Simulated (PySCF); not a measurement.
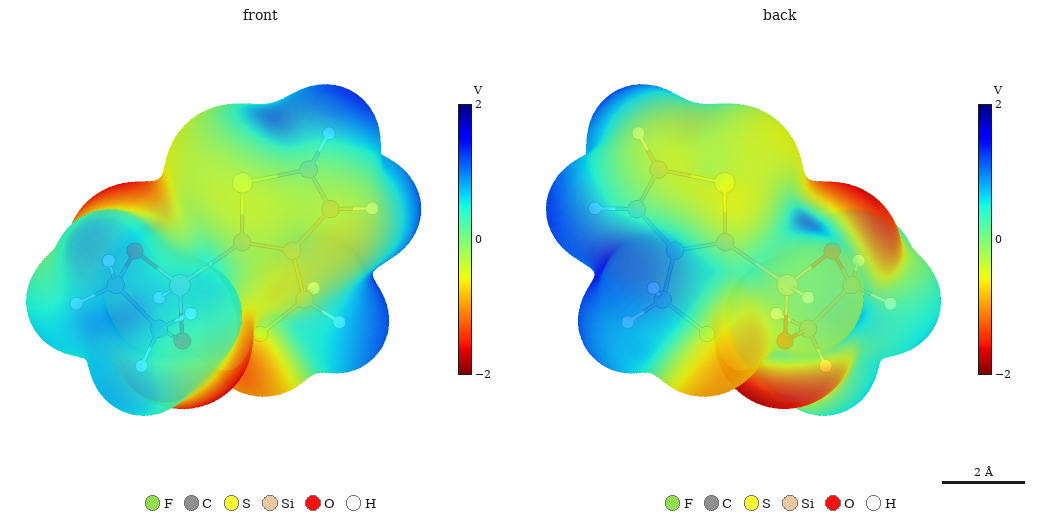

*C7H9FO2SSi (SMILES FCc1ccsc1[SiH]1OCCO1). The electrostatic potential painted on the density surface at 0.002 e/bohr³, seen from the front and from behind; red is negative and blue positive.*

Geometry: PBE0-D3(BJ)/def2-SVP.

All numbers below come from PBE0/pcSseg-1, SCF density, gas phase, non-relativistic in PySCF.

Input file:

```
{"job": {"kind": "nmr", "xc": "PBE0", "basis": "pcSseg-1"}, "charge": 0, "multiplicity": 1}
F     -0.985343    -2.315768    -0.513308
C     -2.144410    -1.583063    -0.635705
C     -1.930599    -0.196847    -0.121517
C     -2.903870     0.838936    -0.182960
C     -2.435379     2.017691     0.340310
S     -0.825561     1.870245     0.899289
C     -0.739105     0.204841     0.449947
Si     0.845642    -0.728098     0.702066
O      1.888175     0.390944     1.406980
C      3.069204     0.494439     0.639070
C      2.721608     0.049557    -0.786972
O      1.760749    -0.981919    -0.680695
H     -2.433987    -1.569754    -1.700325
H     -2.937170    -2.101331    -0.068933
H     -3.905754     0.720667    -0.600317
H     -2.966238     2.966205     0.419742
H      0.701237    -1.971221     1.488504
H      3.856054    -0.154704     1.067286
H      3.437649     1.532773     0.661533
H      3.605714    -0.325895    -1.326428
H      2.304834     0.897416    -1.363449
```

Command:

```sh
OMP_NUM_THREADS=2 python probes_run.py task.json out
```

Where is the surface potential most negative and most positive?

The most negative region (about −1.8 V) lies over O12, the most positive (about +1.4 V) over C2 and C4. O12 is a likely acceptor of a hydrogen bond.

How polar is the molecule by this calculation?

Its dipole moment is 2.43 D.

The PBE0/pcSseg-1 NMR shielding run behind this (21 atoms in its input) needed 2.5 min on 2 threads of Intel Xeon at 2.5 GHz, with a peak memory of 2 GiB. The host was shared with other jobs, which can slow a run.
